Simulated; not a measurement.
Nudged elastic band, with input and output: WNH₈F (part 1 of 2)

- system: WNH₈F
- method: RKS B3LYP-D4/def2-SVP

The run did not end well. One setting was made poor on purpose. It belongs to a series of runs on one base structure; here: band between the two ends.

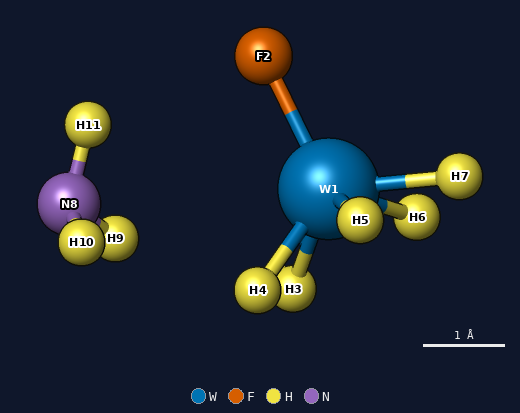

*The structure as given in the input (ball-and-stick view, seen at a tilt; atoms are numbered from 1 in the order of the input). Sticks mark near contacts.*

### Outcome

- outcome: not converged
- highest image above the start (band not converged): 2.249 eV
- highest image above the end: 0.703 eV
- hardware: 2 threads of Intel Xeon (Granite Rapids), 32 GiB of memory available, shared host
- wall time: 82 s (CPU time 2.6 min)
- peak memory: 0.23 GiB

The run did not converge: “NEB band did not converge after 10 iterations: max|band force component| = 1.19e0 eV/Å (threshold 5.0e-2); raise `neb.max_iterations` in a new run, which can start from the last band evaluated (`neb.initial_path`, with `crystal.atoms` and `neb.final_atoms` set to its first and last images), add images, or start from endpoints closer to local minima …” Its last values aren't those of a finished run. A deliberately poor setting: few iterations.

### The input
```yaml
crystal:
  periodic: [false, false, false]
  atoms:
    - { symbol: W, position_ang: [-0.119277, -0.106883, 0.090124] }
    - { symbol: F, position_ang: [-0.287711, -0.124798, 1.929309] }
    - { symbol: H, position_ang: [1.410134, 0.107599, -0.587898] }
    - { symbol: H, position_ang: [0.142549, 1.37004, -0.682024] }
    - { symbol: H, position_ang: [-1.451921, 0.5532, -0.701572] }
    - { symbol: H, position_ang: [0.608023, -1.49254, -0.534225] }
    - { symbol: H, position_ang: [-1.163177, -1.21493, -0.63119] }
    - { symbol: "N", position_ang: [1.944671, 2.027699, 1.631089] }
    - { symbol: H, position_ang: [2.483685, 1.343773, 1.104336] }
    - { symbol: H, position_ang: [1.329014, 2.531871, 0.9966] }
    - { symbol: H, position_ang: [1.396211, 1.559768, 2.348453] }
basis:
  gaussian: { orbitals: def2-SVP }
hamiltonian:
  xc: b3lyp
  dispersion: d4
neb:
  order_check: false
  images: 5
  f_tol: 0.05
  max_iterations: 10
  final_atoms:
    - { symbol: W, position_ang: [0.2704172, 0.23336975, -0.34853967] }
    - { symbol: F, position_ang: [0.15549364, 0.36191848, 2.51683669] }
    - { symbol: H, position_ang: [1.4056471, -0.67865089, 0.47869612] }
    - { symbol: H, position_ang: [-0.68026502, 1.44915719, 0.30145942] }
    - { symbol: H, position_ang: [-1.34763697, -0.15275136, 0.0083181] }
    - { symbol: H, position_ang: [-0.1819505, -1.34207714, 0.10783309] }
    - { symbol: H, position_ang: [0.54650084, 0.36230791, -2.05270936] }
    - { symbol: "N", position_ang: [1.52762518, 1.5375419, 0.52349036] }
    - { symbol: H, position_ang: [2.5017173, 1.33078499, 0.73849635] }
    - { symbol: H, position_ang: [1.32610617, 2.52974335, 0.63697086] }
    - { symbol: H, position_ang: [0.76854606, 0.92345483, 2.05215004] }
  initial_path:
    images:
      - { positions_ang: [[-0.119277, -0.106883, 0.090124], [-0.287711, -0.124798, 1.929309], [1.410134, 0.107599, -0.587898], [0.142549, 1.37004, -0.682024], [-1.451921, 0.5532, -0.701572], [0.608023, -1.49254, -0.534225], [-1.163177, -1.21493, -0.63119], [1.944671, 2.027699, 1.631089], [2.483685, 1.343773, 1.104336], [1.329014, 2.531871, 0.9966], [1.396211, 1.559768, 2.348453]] }
      - { positions_ang: [[-0.08119168, -0.07489061, 0.06722892], [-0.181687, -0.07196643, 2.02644], [1.51167107, 0.06998597, -0.39404666], [0.09128328, 1.4829371, -0.45912815], [-1.54287644, 0.36327614, -0.4513075], [0.40575068, -1.57187433, -0.337412], [-0.7863458, -0.82521231, -0.9867884], [1.81812647, 1.89797206, 1.32521915], [2.46057588, 1.34798816, 1.16340051], [1.35766613, 2.57295898, 0.81559837], [1.2392284, 1.36362426, 2.19379776]] }
      - { positions_ang: [[-0.04310637, -0.04289822, 0.04433385], [-0.075663, -0.01913486, 2.12357099], [1.61320814, 0.03237293, -0.20019532], [0.04001756, 1.59583421, -0.2362323], [-1.63383188, 0.17335228, -0.20104299], [0.20347837, -1.65120865, -0.140599], [-0.40951459, -0.43549461, -1.3423868], [1.69158194, 1.76824511, 1.01934929], [2.43746676, 1.35220331, 1.22246502], [1.38631827, 2.61404697, 0.63459675], [1.0822458, 1.16748053, 2.03914253]] }
      - { positions_ang: [[-0.00502105, -0.01090584, 0.02143877], [0.030361, 0.03369671, 2.22070199], [1.71474522, -0.0052401, -0.00634398], [-0.01124816, 1.70873131, -0.01333646], [-1.72478732, -0.01657157, 0.04922151], [0.00120605, -1.73054298, 0.05621399], [-0.03268339, -0.04577692, -1.69798521], [1.56503741, 1.63851817, 0.71347944], [2.41435765, 1.35641847, 1.28152953], [1.4149704, 2.65513495, 0.45359512], [0.9252632, 0.97133679, 1.88448729]] }
      - { positions_ang: [[0.0867917, 0.07051936, -0.10188738], [0.07207188, 0.14310397, 2.31941356], [1.61171251, -0.22971036, 0.15533606], [-0.23425378, 1.6222066, 0.0915955], [-1.59907054, -0.06196484, 0.03558704], [-0.05984613, -1.60105437, 0.07342036], [0.16037802, 0.09025136, -1.81622659], [1.55256667, 1.60485942, 0.65014974], [2.44347753, 1.34787398, 1.10051847], [1.38534899, 2.61333775, 0.51472037], [0.87302415, 0.95537614, 1.94037488]] }
      - { positions_ang: [[0.17860445, 0.15194455, -0.22521352], [0.11378276, 0.25251122, 2.41812512], [1.5086798, -0.45418063, 0.31701609], [-0.4572594, 1.5356819, 0.19652746], [-1.47335375, -0.1073581, 0.02195257], [-0.12089832, -1.47156575, 0.09062673], [0.35343943, 0.22627963, -1.93446798], [1.54009592, 1.57120066, 0.58682005], [2.47259742, 1.33932948, 0.91950741], [1.35572758, 2.57154055, 0.57584561], [0.82078511, 0.93941549, 1.99626246]] }
      - { positions_ang: [[0.2704172, 0.23336975, -0.34853967], [0.15549364, 0.36191848, 2.51683669], [1.4056471, -0.67865089, 0.47869612], [-0.68026502, 1.44915719, 0.30145942], [-1.34763697, -0.15275136, 0.0083181], [-0.1819505, -1.34207714, 0.10783309], [0.54650084, 0.36230791, -2.05270936], [1.52762518, 1.5375419, 0.52349036], [2.5017173, 1.33078499, 0.73849635], [1.32610617, 2.52974335, 0.63697086], [0.76854606, 0.92345483, 2.05215004]] }
```

Command:
```bash
dft run input.yaml --threads 2 --pin off --max-ram 3072MiB --backend cpu --events-out ev --progress --plain --runs-dir out
```

### What the program printed
```
Engine: dft, x86_64-unknown-linux-gnu
Functional definition: B3LYP
  parameter a0 = 0.2
  parameter ax = 0.72
  parameter ac = 0.81
  exchange = (1 - a0 - ax)*slater_x + ax*b88_x + a0*exact_x
  correlation = (1 - ac)*vwn_rpa_c + ac*lyp_c
1095 factors; integrals over basis functions are off by at most 5.7e-4 eV
mean field evaluation 1: about -6153.5242 eV, gradient 5.7e1 eV
mean field evaluation 2: about -6112.1285 eV, gradient 1.2e2 eV
mean field evaluation 4: about -6159.3654 eV, gradient 1.3e1 eV
mean field evaluation 8: about -6159.8357 eV, gradient 1.1e-1 eV
mean field evaluation 16: about -6159.8719 eV, gradient 5.8e-5 eV
mean field -6159.87194587 eV, -226.3711186994 hartree, gradient 1.2e-5 eV, S^2 0.000000; 0 other end points of the search recorded, 0 dependent functions left out
the calculation of the forces begins
reference -6159.87224496 eV, -226.3711296908 hartree; 19, 19 occupied and 81, 81 virtual orbitals, 1095 factors
1097 factors; integrals over basis functions are off by at most 9.8e-4 eV
mean field evaluation 32: about -6158.2932 eV, gradient 2.3e-4 eV
mean field -6158.29324114 eV, -226.3131023708 hartree, gradient 5.8e-5 eV, S^2 0.000000; 0 other end points of the search recorded, 0 dependent functions left out
[... from here on the field's lines of each further geometry are left out, up to the last ...]
NEB iter   1: max|band force component| = 1.543e1 eV/Å  barrier→ = 7.6245 eV  barrier← = 6.0783 eV  Δτ_max = 0.2000 Å  (273 SCF iters)
NEB iter   2: max|band force component| = 4.988e0 eV/Å  barrier→ = 4.1424 eV  barrier← = 2.5961 eV  Δτ_max = 0.2000 Å  (208 SCF iters)
NEB iter   3: max|band force component| = 3.328e0 eV/Å  barrier→ = 3.8635 eV  barrier← = 2.3173 eV  Δτ_max = 0.2000 Å  (191 SCF iters)
NEB iter   4: max|band force component| = 3.828e0 eV/Å  barrier→ = 3.2546 eV  barrier← = 1.7084 eV  Δτ_max = 0.1011 Å  (190 SCF iters)
NEB iter   5: max|band force component| = 1.819e0 eV/Å  barrier→ = 2.6556 eV  barrier← = 1.1093 eV  Δτ_max = 0.1950 Å  (187 SCF iters)
NEB iter   6: max|band force component| = 4.162e0 eV/Å  barrier→ = 2.0928 eV  barrier← = 0.5466 eV  Δτ_max = 0.0998 Å  (171 SCF iters)
NEB iter   7: max|band force component| = 1.475e0 eV/Å  barrier→ = 2.1435 eV  barrier← = 0.5972 eV  Δτ_max = 0.1958 Å  (172 SCF iters)
NEB iter   8: max|band force component| = 1.156e0 eV/Å  barrier→ = 2.1512 eV  barrier← = 0.6050 eV  Δτ_max = 0.1974 Å  (165 SCF iters)
NEB iter   9: max|band force component| = 1.372e0 eV/Å  barrier→ = 2.2632 eV  barrier← = 0.7170 eV  Δτ_max = 0.1002 Å  (162 SCF iters)
the calculation of the forces begins
reference -6159.30521634 eV, -226.3502917735 hartree; 19, 19 occupied and 81, 81 virtual orbitals, 1095 factors
these checks for a lower state are left out or cut short: starts, cluster_reference, orbital_swaps, neighbouring_geometries, increment
1096 factors; integrals over basis functions are off by at most 1.1e-3 eV
mean field -6157.59342643 eV, -226.2873846544 hartree, gradient 1.4e-5 eV, S^2 0.000000; 0 other end points of the search recorded, 0 dependent functions left out
the calculation of the forces begins
reference -6157.59373261 eV, -226.2873959064 hartree; 19, 19 occupied and 81, 81 virtual orbitals, 1096 factors
NEB iter  10: max|band force component| = 1.191e0 eV/Å  barrier→ = 2.2495 eV  barrier← = 0.7033 eV  Δτ_max = 0.0502 Å  (165 SCF iters)
```

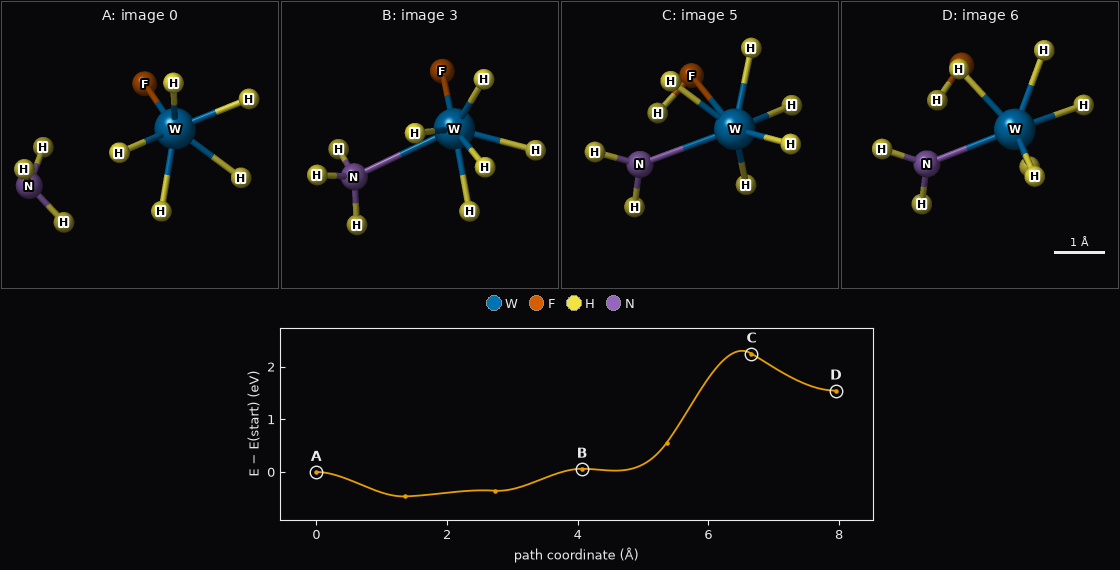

*Images of the last band (counted from 0; ball-and-stick, seen at a tilt) above the energy along the path; the line is a cubic interpolation that uses the forces.*

The highest image is number 5, 2.250 eV above the start and 0.703 eV above the end; the end lies 1.546 eV above the start. The path is 7.96 Å long. The band had not converged after 10 iterations.
